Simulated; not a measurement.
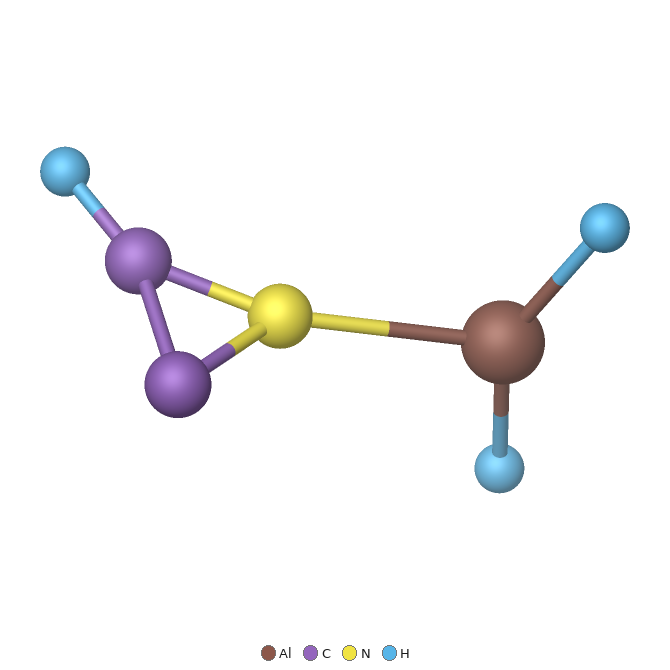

State: charge +1, singlet. The geometry was computed by an optimisation with PBE0-D4/def2-TZVP. No frequency run is at hand to confirm it as a minimum. Level of theory: RKS PBE0-D4/def2-TZVPP.

Q: What is the HOMO–LUMO gap?

A: 5.24 eV.

Q: Give the HOMO energy (Kohn–Sham orbital) at this level.

A: −13.82 eV.

Q: Give the dispersion correction at this level.

A: −8.6 kJ/mol.

Run time: the PBE0-D4/def2-TZVPP run behind this (7 atoms in its input) took 1.9 s of wall time on 2 threads of Arm Neoverse V2. The host was shared with other jobs. The program was a development build.
